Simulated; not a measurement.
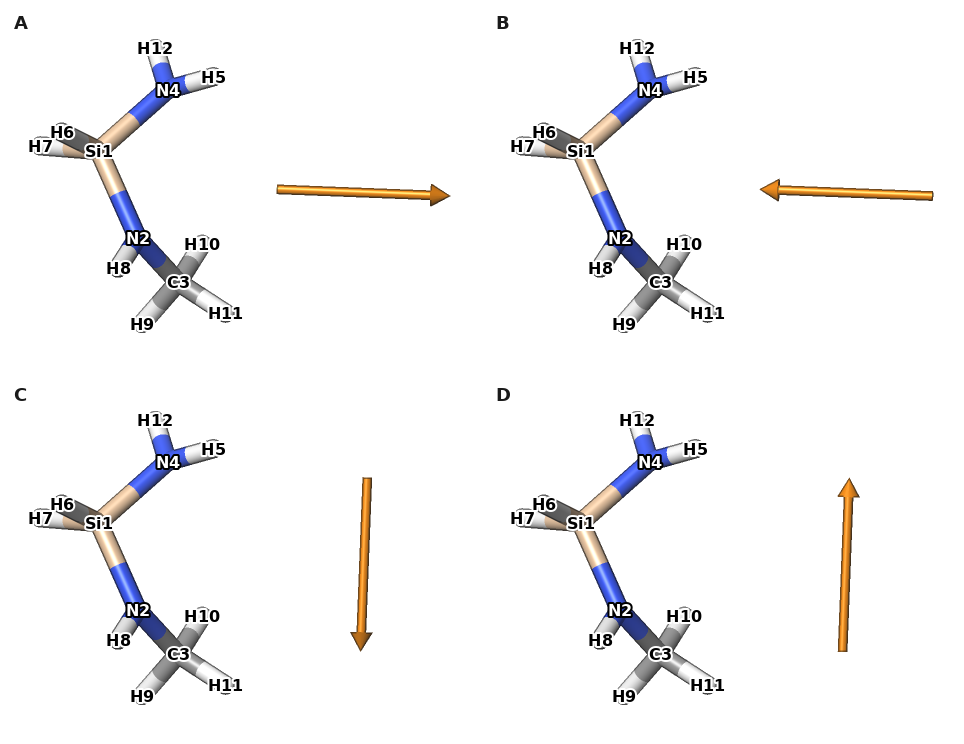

The same molecule four times, each with an arrow. The computed structure is the end point of a PBE0-D4/def2-TZVP optimisation. Properties computed with RKS PBE0-D4/def2-TZVP.

**Which arrow points along the dipole moment, from the negative to the positive end?**

A. The dipole moment is 0.85 D; it points from the side of H7 to the side of H11 (the outermost atoms at the two ends).

Time and hardware: the PBE0-D4/def2-TZVP run behind this (12 atoms in its input) took 49 s (wall time) on 4 threads (processor not recorded). The program was a development build.
